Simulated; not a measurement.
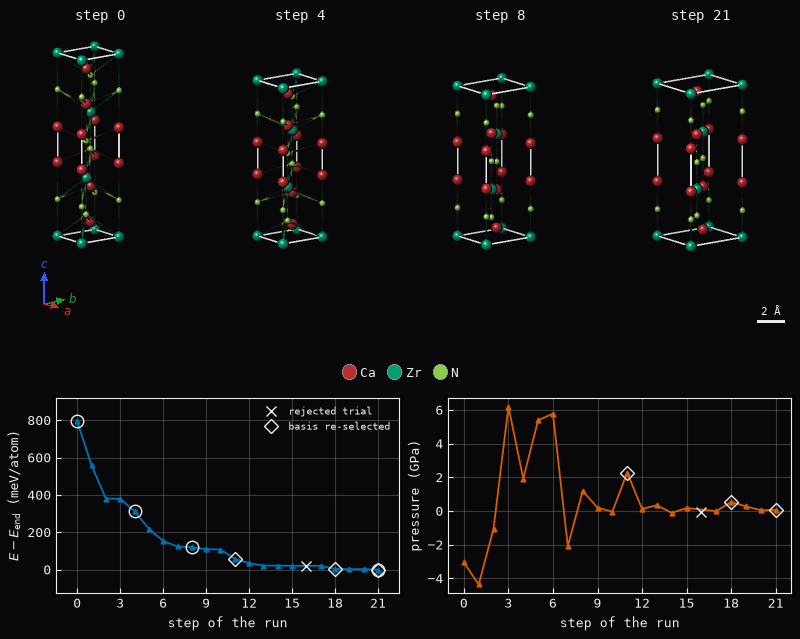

Frames of a relaxation of solid Ca2ZrN2 (a generated structure, set up in R-3m) (coarse preliminary run), marked on the history of the run. Style: ball-and-stick. Shown: the conventional cell (3 times the calculation's cell), slightly off an axis. Lengths and directions refer to the drawn axes.

These are results of DFT PBE, scalar-relativistic, plane waves, PAW, not measurements. (plane-wave cutoff 420 eV; k-point mesh 6 × 6 × 6; occupations gaussian; smearing width 0.1 eV; no spin polarisation; cell and atoms relaxed; force threshold 0.04 eV/Å; at most 70 steps)

### Describe the path.

The largest moves relative to the cell, 0.51 Å, are those of Ca atoms. Largest moves by element: Ca 0.51 Å, N 0.29 Å. Zr stays in place. Cell: a = b 4.618 → 6.376 Å (+38.1 %), c 13.779 → 11.476 Å (−16.7 %). Volume +58.8 %. Some distances before and after: Ca–N 2.805 → 3.986 Å, N–Zr 3.235 → 4.106 Å, Ca–Zr 2.834 → 3.693 Å, N–Zr 2.760 → 2.007 Å. Bonds break: Ca–N (2.81 → 3.99 Å). The space group stays R-3m (No. 166). Over 17 accepted moves (21 points after the start) the energy falls by 794 meV per atom. Largest force component: 1.7 eV/Å at the start, 0.016 eV/Å at the end. Pressure: −3.06 GPa at the start and 0.06 GPa at the end. The line search rejected the trial step at point 16 of the run. The SCF was repeated 3 times at an unchanged geometry on a basis and grid sized afresh for the cell, which shifted the energy by 50.1 meV per atom at most. Cost: 52 s on 1 thread of AMD EPYC 9R45 96-Core Processor (Zen 5), with other jobs on the host, peak memory 0.48 GiB. From step 0 to 4: N atoms move most (0.18 Å), volume −5.6 %, energy −481 meV per atom. From step 4 to 8: N atoms move most (0.33 Å), volume +22.8 %, energy −193 meV per atom. From step 8 to 21: Ca atoms move most (0.18 Å), volume +37.0 %, energy −120 meV per atom.
